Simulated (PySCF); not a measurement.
Geometry relaxation of CH$_{6}$GeOS

The run: geometry relaxation of CH$_{6}$GeOS, SMILES [CH3][GeH]([OH])[SH]. Method and program: PBE0-D3(BJ)/def2-SVPD geometry optimisation, gas phase (PySCF 2.14.0).

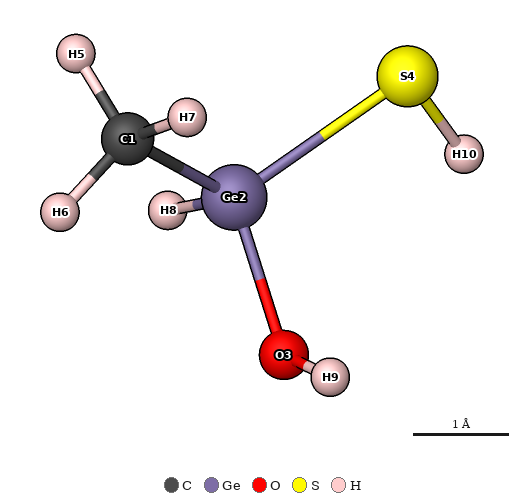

Fig. 1: The structure as given in the input (ball-and-stick view, seen at a tilt; atoms are numbered from 1 in the order of the input). Sticks mark near contacts. Bond lengths as drawn: C–Ge 1.98 Å, C–H 1.08 to 1.09 Å, Ge–H 1.51 Å, Ge–O 1.75 Å, Ge–S 2.23 Å, H–O 0.96 Å and H–S 1.32 Å.

## Input
```
{"job": {"xc": "PBE0", "basis": "def2-SVPD", "d3": "d3bj", "grid": 2, "kind": "geom"}, "charge": 0, "multiplicity": 1}
C      1.084052    -0.868634    -0.711345
Ge    -0.543977     0.101339    -0.131339
O     -0.284023     1.832707    -0.070795
S     -1.136440    -0.568386     1.913412
H      0.836026    -1.878546    -1.019829
H      1.548657    -0.351777    -1.545683
H      1.795539    -0.926327     0.109110
H     -1.714372     0.067418    -1.087974
H      0.422232     2.174787     0.474032
H     -2.007696     0.417418     2.070411
```

The first line tells a small driver script what to run in PySCF; the rest is the geometry in Å.

Launched with:
```bash
OMP_NUM_THREADS=1 python <driver script> task.json out
```

## What the program printed
```
step   0  E = -2591.20941924  max force = 0.019568
step   1  E = -2591.21152193  max force = 0.013063
step   2  E = -2591.21245784  max force = 0.003551
step   3  E = -2591.21267269  max force = 0.001566
step   4  E = -2591.21277353  max force = 0.001568
step   5  E = -2591.21287049  max force = 0.001511
step   6  E = -2591.21294208  max force = 0.001071
step   7  E = -2591.21298501  max force = 0.000515
step   8  E = -2591.21300572  max force = 0.000382
step   9  E = -2591.21301746  max force = 0.000461
step  10  E = -2591.21302559  max force = 0.000250
optimisation converged
```

## Trajectory as extended XYZ (Å, eV, eV/Å), 10 of the 11 frames kept, from step=0 to step=10
```
10
Properties=species:S:1:pos:R:3:forces:R:3 step=0 energy=-70510.39977
C     1.0840   -0.8686   -0.7114   -0.8055   0.3772   0.4826
Ge   -0.5440    0.1013   -0.1313    0.6142  -0.8385  -0.1428
O    -0.2840    1.8327   -0.0708    0.0318   1.0062  -0.1627
S    -1.1364   -0.5684    1.9134    0.5903  -0.7190   0.0114
H     0.8360   -1.8785   -1.0198   -0.1466  -0.4528  -0.1320
H     1.5487   -0.3518   -1.5457    0.0912   0.2778  -0.3392
H     1.7955   -0.9263    0.1091    0.2419   0.0108   0.3082
H    -1.7144    0.0674   -1.0880   -0.3047  -0.2049  -0.2710
H     0.4222    2.1748    0.4740    0.2019  -0.0098   0.2046
H    -2.0077    0.4174    2.0704   -0.5146   0.5530   0.0409
10
Properties=species:S:1:pos:R:3:forces:R:3 step=1 energy=-70510.45698
C     1.1004   -0.9301   -0.4006    0.2218   0.0417  -0.3530
Ge   -0.4900    0.1660   -0.2996   -0.1419   0.4202   0.1733
O    -0.1391    1.9481   -0.2684   -0.0458  -0.6717  -0.0486
S    -1.3903   -0.4699    1.6461   -0.1974   0.2477   0.0848
H     0.8354   -1.9731   -0.6279   -0.0372   0.0446   0.0277
H     1.7312   -0.5484   -1.2185    0.0389  -0.0887   0.0465
H     1.6792   -0.9091    0.5332   -0.0924   0.0685   0.0091
H    -1.4996    0.0174   -1.4543    0.1564   0.0735   0.0762
H     0.5029    2.1753    0.4114   -0.0224   0.0472   0.0258
H    -2.3250    0.5170    1.6936    0.1200  -0.1831  -0.0418
10
Properties=species:S:1:pos:R:3:forces:R:3 step=2 energy=-70510.48245
C     1.1107   -0.9269   -0.4180    0.0374   0.0345  -0.1645
Ge   -0.4904    0.1594   -0.2805   -0.0239   0.0707   0.1030
O    -0.1350    1.9191   -0.2642    0.0726  -0.1826   0.0284
S    -1.4063   -0.4431    1.6720    0.0108   0.0310   0.0350
H     0.8402   -1.9696   -0.6349   -0.0093  -0.0061   0.0377
H     1.7432   -0.5558   -1.2376   -0.0200  -0.0070   0.0217
H     1.6849   -0.8953    0.5170   -0.0132   0.0091   0.0273
H    -1.4868    0.0249   -1.4344   -0.0097   0.0090  -0.0367
H     0.4982    2.1589    0.4198   -0.0412   0.0603  -0.0012
H    -2.3538    0.5213    1.6758   -0.0035  -0.0190  -0.0506
10
Properties=species:S:1:pos:R:3:forces:R:3 step=3 energy=-70510.48830
C     1.1131   -0.9269   -0.4279   -0.0154  -0.0100  -0.0242
Ge   -0.4875    0.1556   -0.2657   -0.0172  -0.0586   0.0071
O    -0.1226    1.9051   -0.2565    0.0805   0.0412   0.0142
S    -1.4058   -0.4267    1.6904    0.0425  -0.0122   0.0122
H     0.8391   -1.9713   -0.6311    0.0080  -0.0110   0.0228
H     1.7369   -0.5597   -1.2541   -0.0147   0.0147  -0.0044
H     1.6920   -0.8878    0.5045    0.0168  -0.0058   0.0013
H    -1.4843    0.0250   -1.4215   -0.0211   0.0082  -0.0064
H     0.4961    2.1641    0.4334   -0.0415   0.0231   0.0016
H    -2.3719    0.5155    1.6433   -0.0378   0.0105  -0.0242
10
Properties=species:S:1:pos:R:3:forces:R:3 step=4 energy=-70510.49104
C     1.1144   -0.9307   -0.4339   -0.0385  -0.0178   0.0473
Ge   -0.4829    0.1554   -0.2552    0.0109  -0.0701  -0.0243
O    -0.1075    1.9017   -0.2520    0.0508   0.0806  -0.0233
S    -1.4026   -0.4115    1.7036    0.0278  -0.0060  -0.0011
H     0.8383   -1.9773   -0.6226    0.0070  -0.0040   0.0048
H     1.7259   -0.5670   -1.2702   -0.0071   0.0128  -0.0147
H     1.7051   -0.8853    0.4912    0.0213  -0.0001  -0.0139
H    -1.4849    0.0284   -1.4081   -0.0171   0.0113   0.0084
H     0.4919    2.1761    0.4481   -0.0269  -0.0057   0.0203
H    -2.3927    0.5032    1.6141   -0.0282  -0.0009  -0.0035
10
Properties=species:S:1:pos:R:3:forces:R:3 step=6 energy=-70510.49563
C     1.1125   -0.9427   -0.4401   -0.0041  -0.0071   0.0551
Ge   -0.4654    0.1651   -0.2403   -0.0030   0.0113  -0.0181
O    -0.0536    1.9061   -0.2566    0.0036   0.0222  -0.0529
S    -1.3862   -0.3679    1.7262   -0.0062   0.0017  -0.0115
H     0.8271   -1.9936   -0.5850   -0.0043   0.0048  -0.0139
H     1.6878   -0.6006   -1.3108    0.0060  -0.0138  -0.0111
H     1.7455   -0.8738    0.4555    0.0021   0.0142  -0.0138
H    -1.4868    0.0507   -1.3786    0.0038   0.0022   0.0109
H     0.4742    2.2012    0.4904   -0.0042  -0.0240   0.0368
H    -2.4503    0.4485    1.5545    0.0064  -0.0117   0.0185
10
Properties=species:S:1:pos:R:3:forces:R:3 step=7 energy=-70510.49679
C     1.1104   -0.9463   -0.4397    0.0099   0.0021   0.0083
Ge   -0.4594    0.1724   -0.2420   -0.0125   0.0265  -0.0044
O    -0.0315    1.9107   -0.2634    0.0014  -0.0081  -0.0234
S    -1.3776   -0.3543    1.7278   -0.0039  -0.0031  -0.0064
H     0.8190   -1.9977   -0.5673   -0.0050   0.0023  -0.0036
H     1.6761   -0.6197   -1.3230    0.0042  -0.0153  -0.0018
H     1.7565   -0.8655    0.4452   -0.0051   0.0105  -0.0019
H    -1.4863    0.0614   -1.3752    0.0066  -0.0028   0.0023
H     0.4628    2.2042    0.5072   -0.0049  -0.0104   0.0198
H    -2.4651    0.4278    1.5455    0.0093  -0.0017   0.0111
10
Properties=species:S:1:pos:R:3:forces:R:3 step=8 energy=-70510.49736
C     1.1090   -0.9476   -0.4395    0.0090   0.0053  -0.0197
Ge   -0.4575    0.1768   -0.2470   -0.0091   0.0167   0.0016
O    -0.0219    1.9134   -0.2672    0.0029  -0.0160   0.0019
S    -1.3718   -0.3509    1.7246    0.0003  -0.0059  -0.0013
H     0.8136   -1.9990   -0.5572   -0.0026  -0.0012   0.0065
H     1.6736   -0.6327   -1.3279    0.0006  -0.0086   0.0026
H     1.7582   -0.8590    0.4422   -0.0048   0.0042   0.0048
H    -1.4851    0.0663   -1.3791    0.0042  -0.0025  -0.0033
H     0.4524    2.2024    0.5178   -0.0064   0.0023   0.0038
H    -2.4655    0.4234    1.5482    0.0057   0.0056   0.0030
10
Properties=species:S:1:pos:R:3:forces:R:3 step=9 energy=-70510.49768
C     1.1082   -0.9485   -0.4401    0.0033   0.0039  -0.0237
Ge   -0.4571    0.1785   -0.2520   -0.0014   0.0020   0.0025
O    -0.0190    1.9143   -0.2682    0.0039  -0.0114   0.0130
S    -1.3683   -0.3519    1.7203    0.0012  -0.0063   0.0014
H     0.8104   -1.9999   -0.5510    0.0001  -0.0022   0.0101
H     1.6746   -0.6419   -1.3302   -0.0021  -0.0017   0.0026
H     1.7565   -0.8545    0.4417   -0.0017  -0.0001   0.0049
H    -1.4832    0.0681   -1.3852    0.0012  -0.0003  -0.0047
H     0.4420    2.2005    0.5261   -0.0063   0.0080  -0.0048
H    -2.4591    0.4283    1.5538    0.0019   0.0082  -0.0014
10
Properties=species:S:1:pos:R:3:forces:R:3 step=10 energy=-70510.49790
C     1.1080   -0.9500   -0.4415   -0.0019   0.0010  -0.0129
Ge   -0.4566    0.1788   -0.2562    0.0048  -0.0087   0.0015
O    -0.0178    1.9140   -0.2673    0.0033  -0.0027   0.0128
S    -1.3666   -0.3538    1.7162   -0.0011  -0.0045   0.0022
H     0.8086   -2.0018   -0.5452    0.0017  -0.0017   0.0078
H     1.6756   -0.6503   -1.3330   -0.0034   0.0025   0.0003
H     1.7551   -0.8512    0.4406    0.0020  -0.0017   0.0013
H    -1.4806    0.0693   -1.3915   -0.0010   0.0011  -0.0037
H     0.4299    2.2003    0.5345   -0.0041   0.0077  -0.0066
H    -2.4505    0.4377    1.5582   -0.0001   0.0070  -0.0027
```

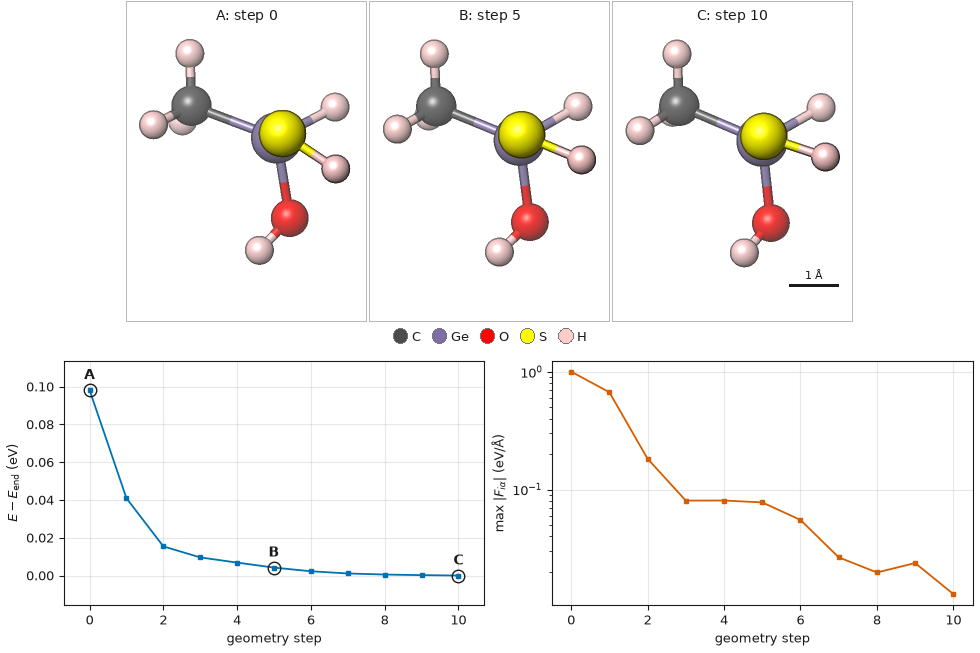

Fig. 2: Frames of the relaxation (ball-and-stick view, seen at a tilt) above the curves, on which the letters mark them (steps are counted from 0).

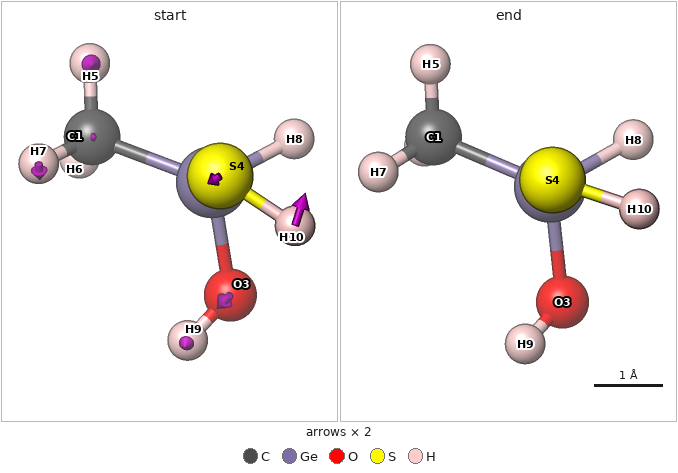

Fig. 3: Before (left) and after (right) the relaxation, at one scale (ball-and-stick view, seen at a tilt). The pink arrows give the displacements, magnified 2 times. The largest move after the best rigid fit is that of H10, 0.26 Å. By element the largest moves are H 0.26 Å, O 0.18 Å, S 0.12 Å, Ge 0.09 Å, C 0.04 Å. Distances before and after: C1–Ge2 1.982 → 1.938 Å, Ge2–O3 1.752 → 1.790 Å, S4–H10 1.325 → 1.351 Å, Ge2–H8 1.512 → 1.533 Å. Among the angles that change: Ge2–O3–H9 118.9° → 113.4°, O3–Ge2–H8 99.1° → 103.2°, C1–Ge2–S4 109.8° → 105.9°. After 10 geometry steps the energy has fallen by 0.098 eV. The largest force component goes from 1 to 0.013 eV/Å. (Atoms are counted from 1 in the order of the input.)

## Results in brief

```tsv
quantity	value
outcome	converged
total energy	−2591.213026 hartree
dipole moment	1.10 D
point group	C1
hardware	1 CPU thread, shared host
wall time	2.1 min
peak memory	0.63 GiB
```

Hardware used: one thread of Arm Neoverse V2. The machine was shared with other jobs.
